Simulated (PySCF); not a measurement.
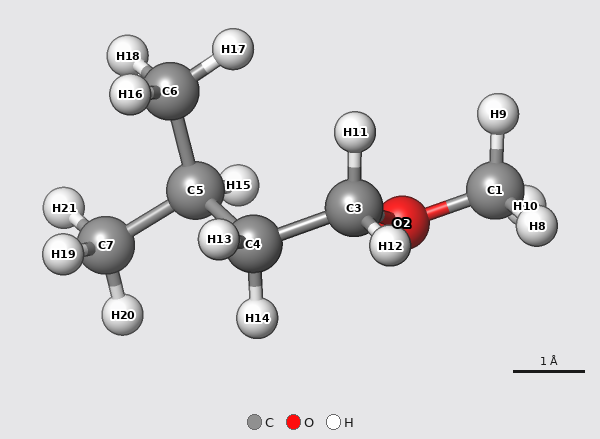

*The structure (ball-and-stick view, seen on its broad side; atoms are numbered from 1 in the order of the input).*

**Run report: C₆H₁₄O, spin–spin coupling calculation**

The run: spin–spin coupling calculation of C₆H₁₄O. Method and program: KT3/6-31++G** indirect spin-spin coupling, non-relativistic, gas phase (PySCF 2.14.0).

The geometry comes from this level: GFN2-xTB. Figures and captions count atoms from 1; the log counts them from 0 in places.

Input file
```
{"job": {"kind": "j", "xc": "KT3", "basis": "6-31++G**"}, "charge": 0, "multiplicity": 1}
C      3.119299     0.582149    -0.059875
O      1.771295     0.544115    -0.437264
C      1.173201    -0.716297    -0.227553
C     -0.292940    -0.645457    -0.640451
C     -1.118761     0.322949     0.214056
C     -1.354048    -0.223916     1.620208
C     -2.458701     0.599675    -0.465126
H      3.715785    -0.140201    -0.632862
H      3.241865     0.363242     1.009458
H      3.474860     1.589795    -0.266418
H      1.271734    -1.005927     0.830023
H      1.692687    -1.479617    -0.830707
H     -0.722487    -1.647958    -0.585804
H     -0.325631    -0.313311    -1.679583
H     -0.559712     1.260596     0.286013
H     -1.871063    -1.180987     1.573953
H     -0.416488    -0.364568     2.151768
H     -1.965189     0.468154     2.195438
H     -3.018299    -0.325419    -0.592029
H     -2.309276     1.048630    -1.444269
H     -3.057050     1.281297     0.135257
```

The first line tells a small driver script what to run in PySCF; the rest is the geometry in Å.

Machine: 1 CPU thread, shared host.

Run as:
```bash
OMP_NUM_THREADS=1 python <driver script> task.json out
```

Output
```
coarse grid: 16288 points
cycle   1  E = -317.1194861172  dE =  3.800e-01  |g| = 7.739e-01  |ddm| = 4.219e+00
cycle   2  E = -316.6934580536  dE =  4.260e-01  |g| = 1.557e+00  |ddm| = 1.021e+01
cycle   3  E = -317.2623299791  dE = -5.689e-01  |g| = 2.183e-01  |ddm| = 8.893e+00
cycle   4  E = -317.2721459932  dE = -9.816e-03  |g| = 7.329e-02  |ddm| = 6.067e-01
cycle   5  E = -317.2733281955  dE = -1.182e-03  |g| = 1.677e-02  |ddm| = 2.778e-01
cycle   6  E = -317.2733897827  dE = -6.159e-05  |g| = 6.532e-03  |ddm| = 7.682e-02
cycle   7  E = -317.2734002698  dE = -1.049e-05  |g| = 5.492e-04  |ddm| = 1.222e-02
cycle   8  E = -317.2734003359  dE = -6.603e-08  |g| = 2.267e-04  |ddm| = 2.791e-03
final grid: 153664 points
cycle   9  E = -317.1500034537  dE = -1.359e-04  |g| = 1.653e-02  |ddm| = 3.695e-01
cycle  10  E = -317.1498418975  dE =  1.616e-04  |g| = 3.336e-02  |ddm| = 6.429e-02
cycle  11  E = -317.1500539795  dE = -2.121e-04  |g| = 1.240e-03  |ddm| = 4.940e-02
cycle  12  E = -317.1500544064  dE = -4.269e-07  |g| = 2.779e-04  |ddm| = 6.143e-03
cycle  13  E = -317.1500544254  dE = -1.900e-08  |g| = 7.766e-05  |ddm| = 1.036e-03
cycle  14  E = -317.1500544270  dE = -1.546e-09  |g| = 2.003e-05  |ddm| = 3.475e-04
cycle  15  E = -317.1500544271  dE = -9.504e-11  |g| = 7.140e-06  |ddm| = 6.770e-05
```

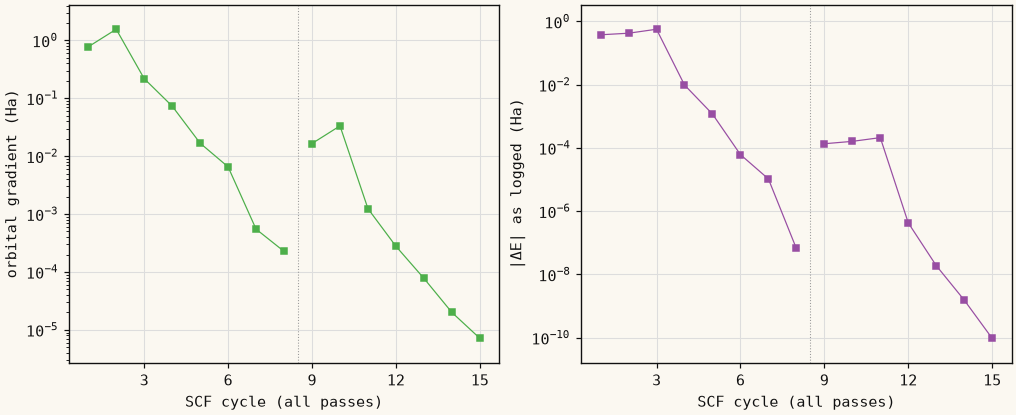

*Convergence of the self-consistent field: orbital gradient and size of the energy change against the SCF cycle. The dotted line marks the change from a coarse to the final integration grid.*

The first 8 cycles use a coarse grid, the final grid takes over at cycle 9, and the field converges after 15 cycles in all.

```
converged SCF energy = -317.1500544271

Indirect spin-spin couplings (Hz)
  i      j    bonds     total        FC       PSO       DSO        SD
  0 C    1 O    1     13.411    13.623    -0.093    -0.118         -
  0 C    2 C    2     -1.797    -1.513    -0.254    -0.031         -
  0 C    3 C    3      5.253     5.325     0.013    -0.085         -
  0 C    4 C    4     -0.178    -0.166     0.031    -0.042         -
  0 C    7 H    1    153.108   152.147     0.200     0.761         -
  0 C    8 H    1    151.974   151.007     0.200     0.767         -
  0 C    9 H    1    161.152   160.247     0.181     0.725         -
  0 C   10 H    3      1.860     1.878    -0.028     0.010         -
  0 C   11 H    3      1.474     1.510     0.004    -0.039         -
  0 C   12 H    4      0.566     0.674     0.243    -0.351         -
  0 C   13 H    4     -0.583    -0.478     0.192    -0.298         -
  1 O    2 C    1     13.915    13.908     0.151    -0.144         -
  1 O    3 C    2     -6.204    -6.282     0.103    -0.025         -
  1 O    4 C    3     -0.893    -0.937     0.073    -0.029         -
  1 O    7 H    2     -2.230    -1.740    -0.628     0.139         -
  1 O    8 H    2     -2.146    -1.649    -0.632     0.135         -
  1 O    9 H    2    -11.327   -10.826    -0.581     0.080         -
  1 O   10 H    2     -2.149    -1.755    -0.468     0.073         -
  1 O   11 H    2     -2.226    -1.869    -0.445     0.088         -
  1 O   12 H    3     -9.110    -9.237    -0.096     0.223         -
  1 O   13 H    3     -1.905    -1.720    -0.086    -0.098         -
  1 O   18 H    5     -0.335    -0.356    -0.082     0.103         -
  2 C    3 C    1     45.160    45.588    -0.683     0.255         -
  2 C    4 C    2     -1.651    -1.674    -0.029     0.052         -
  2 C    5 C    3      0.864     0.872    -0.034     0.025         -
  2 C    6 C    3      4.083     4.091     0.042    -0.050         -
  2 C    7 H    3      1.562     1.602    -0.042     0.001         -
  2 C    8 H    3      1.748     1.786    -0.042     0.004         -
  2 C    9 H    3     10.905    11.166     0.332    -0.593         -
  2 C   10 H    1    156.695   155.628    -0.035     1.103         -
  2 C   11 H    1    157.221   156.153     0.020     1.048         -
  2 C   12 H    2      1.020     0.983     0.025     0.013         -
  2 C   13 H    2     -5.901    -5.869    -0.056     0.024         -
  2 C   14 H    3      2.344     2.284    -0.118     0.179         -
  2 C   15 H    4     -0.190    -0.180     0.027    -0.037         -
  2 C   16 H    4      0.239     0.161    -0.242     0.319         -
  2 C   18 H    4     -0.249    -0.196     0.139    -0.192         -
  2 C   19 H    4     -0.209    -0.174     0.114    -0.149         -
  2 C   20 H    4      1.501     1.584     0.188    -0.271         -
  3 C    4 C    1     41.431    41.729    -0.560     0.262         -
  3 C    5 C    2     -1.100    -0.985    -0.140     0.025         -
  3 C    6 C    2      0.607     0.739    -0.160     0.027         -
  3 C    7 H    4     -0.459    -0.376     0.154    -0.237         -
  3 C    8 H    4     -0.421    -0.344     0.164    -0.240         -
  3 C    9 H    4      0.397     0.496     0.210    -0.309         -
  3 C   10 H    2     -2.165    -2.121    -0.015    -0.029         -
  3 C   11 H    2     -1.224    -1.145    -0.032    -0.046         -
  3 C   12 H    1    147.780   146.134     0.650     0.996         -
  3 C   13 H    1    150.721   149.149     0.560     1.012         -
  3 C   14 H    2     -3.144    -3.195     0.008     0.043         -
  3 C   15 H    3      2.530     2.504    -0.066     0.092         -
  3 C   16 H    3      0.920     0.941    -0.079     0.058         -
  3 C   17 H    3      8.478     8.628     0.246    -0.395         -
  3 C   18 H    3      2.246     2.209    -0.064     0.101         -
  3 C   19 H    3      1.594     1.569    -0.062     0.087         -
  3 C   20 H    3      9.645     9.793     0.246    -0.394         -
  4 C    5 C    1     39.908    40.123    -0.438     0.223         -
  4 C    6 C    1     40.214    40.384    -0.388     0.218         -
  4 C   10 H    3      2.376     2.284    -0.045     0.137         -
  4 C   11 H    3      6.482     6.603     0.231    -0.352         -
  4 C   12 H    2     -3.719    -3.783     0.065    -0.000         -
  4 C   13 H    2     -2.522    -2.602     0.052     0.027         -
  4 C   14 H    1    157.678   156.104     0.419     1.154         -
  4 C   15 H    2     -3.717    -3.766     0.107    -0.059         -
  4 C   16 H    2     -2.932    -2.975     0.099    -0.056         -
  4 C   17 H    2     -2.820    -2.857     0.109    -0.072         -
  4 C   18 H    2     -4.098    -4.154     0.127    -0.070         -
  4 C   19 H    2     -2.697    -2.730     0.114    -0.080         -
  4 C   20 H    2     -2.706    -2.737     0.116    -0.085         -
  5 C    6 C    2     -0.789    -0.636    -0.158     0.006         -
  5 C   12 H    3      3.343     3.270    -0.028     0.101         -
  5 C   13 H    3      6.741     6.889     0.270    -0.418         -
  5 C   14 H    2     -2.436    -2.425     0.075    -0.086         -
  5 C   15 H    1    143.274   141.672     0.873     0.729         -
  5 C   16 H    1    142.090   140.462     0.897     0.730         -
  5 C   17 H    1    142.430   140.838     0.897     0.696         -
  5 C   18 H    3      2.063     2.074    -0.012     0.002         -
  5 C   19 H    3      9.677     9.850     0.274    -0.447         -
  5 C   20 H    3      1.992     1.980    -0.018     0.030         -
  6 C   10 H    4     -0.415    -0.350     0.179    -0.244         -
  6 C   12 H    3      0.891     0.902     0.006    -0.017         -
  6 C   13 H    3      3.325     3.261    -0.082     0.147         -
  6 C   14 H    2     -2.992    -2.950     0.057    -0.100         -
  6 C   15 H    3      1.984     1.987    -0.003    -0.001         -
  6 C   16 H    3     10.058    10.222     0.276    -0.440         -
  6 C   17 H    3      2.243     2.227    -0.013     0.030         -
  6 C   18 H    1    142.936   141.353     0.877     0.705         -
  6 C   19 H    1    142.739   141.172     0.885     0.682         -
  6 C   20 H    1    141.972   140.394     0.900     0.677         -
  7 H    8 H    2    -12.332   -11.747     1.822    -2.407         -
  7 H    9 H    2    -15.840   -15.143     1.930    -2.626         -
  7 H   10 H    4      0.710     0.887     0.381    -0.557         -
  7 H   11 H    4      0.570     0.130    -1.039     1.480         -
  7 H   12 H    5     -0.474    -0.204     0.626    -0.896         -
  7 H   13 H    5     -0.210    -0.008     0.419    -0.621         -
  7 H   14 H    6     -0.271     0.006     0.649    -0.926         -
  7 H   15 H    7     -0.215     0.003     0.530    -0.749         -
  7 H   17 H    7     -0.255     0.005     0.617    -0.877         -
  7 H   18 H    7     -0.219    -0.009     0.522    -0.732         -
  7 H   19 H    7     -0.172    -0.003     0.402    -0.571         -
  7 H   20 H    7     -0.243    -0.008     0.573    -0.807         -
  8 H    9 H    2    -15.847   -15.154     1.915    -2.609         -
  8 H   10 H    4      0.524     0.025    -1.178     1.677         -
  8 H   11 H    4      0.647     0.881     0.514    -0.748         -
  8 H   12 H    5     -0.516    -0.218     0.697    -0.995         -
  8 H   13 H    5     -0.318     0.093     0.926    -1.338         -
  8 H   16 H    7      0.246    -0.000    -0.651     0.897         -
  8 H   18 H    7     -0.213    -0.004     0.517    -0.726         -
  8 H   19 H    7     -0.191     0.000     0.461    -0.652         -
  8 H   20 H    7     -0.166    -0.001     0.404    -0.569         -
  9 H   10 H    4     -1.307    -0.692     1.195    -1.809         -
  9 H   11 H    4     -1.363    -0.740     1.231    -1.854         -
  9 H   12 H    5     -0.287     0.137     0.986    -1.411         -
  9 H   13 H    5     -0.392    -0.124     0.598    -0.866         -
  9 H   15 H    7     -0.267    -0.001     0.626    -0.892         -
  9 H   17 H    7     -0.183    -0.004     0.408    -0.587         -
  9 H   18 H    7     -0.234    -0.008     0.548    -0.774         -
 10 H   11 H    2    -12.411   -12.087     1.349    -1.673         -
 10 H   12 H    3      1.199     1.226     0.161    -0.188         -
 10 H   13 H    3     12.331    13.245     1.696    -2.610         -
 10 H   14 H    4     -0.328    -0.342    -0.119     0.133         -
 10 H   16 H    5      0.203    -0.719    -2.248     3.170         -
 10 H   17 H    5     -0.394    -0.195     0.456    -0.656         -
 10 H   18 H    5     -0.219     0.007     0.562    -0.788         -
 10 H   19 H    5     -0.291     0.030     0.790    -1.111         -
 10 H   20 H    5     -0.448    -0.171     0.699    -0.975         -
 11 H   12 H    3      2.597     2.535    -0.051     0.114         -
 11 H   13 H    3      3.477     3.505     0.111    -0.139         -
 11 H   14 H    4     -1.216    -0.696     1.064    -1.584         -
 11 H   16 H    5     -0.347    -0.135     0.460    -0.672         -
 11 H   17 H    5     -0.596    -0.172     0.980    -1.404         -
 11 H   18 H    5     -0.216    -0.009     0.571    -0.779         -
 11 H   19 H    5     -0.221    -0.004     0.570    -0.787         -
 11 H   20 H    5      0.198     0.558     0.902    -1.262         -
 12 H   13 H    2    -18.588   -18.264     1.557    -1.882         -
 12 H   14 H    3     10.758    11.629     1.713    -2.583         -
 12 H   16 H    4     -0.317    -0.229     0.134    -0.222         -
 12 H   17 H    4     -0.644    -0.192     1.020    -1.473         -
 12 H   19 H    4     -0.465    -0.229     0.512    -0.748         -
 12 H   20 H    4     -1.042    -0.571     1.026    -1.496         -
 13 H   14 H    3      1.534     1.577     0.192    -0.234         -
 13 H   15 H    4     -0.688    -0.274     0.919    -1.334         -
 13 H   16 H    4     -1.059    -0.526     1.118    -1.651         -
 13 H   17 H    4      1.742     2.255     1.221    -1.734         -
 13 H   18 H    4     -0.205    -0.210    -0.029     0.034         -
 13 H   20 H    4     -0.201     0.255     0.985    -1.440         -
 14 H   15 H    3     12.591    13.487     1.770    -2.666         -
 14 H   16 H    3      3.671     3.667     0.029    -0.024         -
 14 H   17 H    3      2.697     2.761     0.195    -0.259         -
 14 H   18 H    3     13.284    14.190     1.783    -2.689         -
 14 H   19 H    3      3.583     3.589     0.097    -0.104         -
 14 H   20 H    3      3.117     3.194     0.215    -0.292         -
 15 H   16 H    2    -17.490   -17.004     1.893    -2.379         -
 15 H   17 H    2    -17.924   -17.416     1.958    -2.465         -
 15 H   19 H    4     -0.897    -0.391     1.092    -1.598         -
 15 H   20 H    4     -0.408    -0.223     0.367    -0.552         -
 16 H   17 H    2    -18.607   -18.114     1.936    -2.429         -
 16 H   18 H    4     -0.926    -0.426     1.069    -1.568         -
 16 H   19 H    4      3.307     3.835     1.255    -1.783         -
 16 H   20 H    4     -0.501    -0.029     0.995    -1.468         -
 17 H   18 H    4     -0.446    -0.259     0.365    -0.552         -
 17 H   19 H    4     -0.392     0.093     1.025    -1.510         -
 18 H   19 H    2    -17.670   -17.145     1.984    -2.508         -
 18 H   20 H    2    -17.836   -17.314     1.990    -2.511         -
 19 H   20 H    2    -18.175   -17.624     2.020    -2.571         -
```

Results in brief

```tsv
quantity	value
outcome	converged
total energy	−317.150054 hartree
HOMO	−5.95 eV
LUMO	−0.67 eV
dipole moment	1.02 D
wall time	48 s
peak memory	0.74 GiB
```

Notes

Settings chosen away from the usual ones: KT3/6-31++G**.

Hardware used: one thread of Arm Neoverse V2. The machine was shared with other jobs.
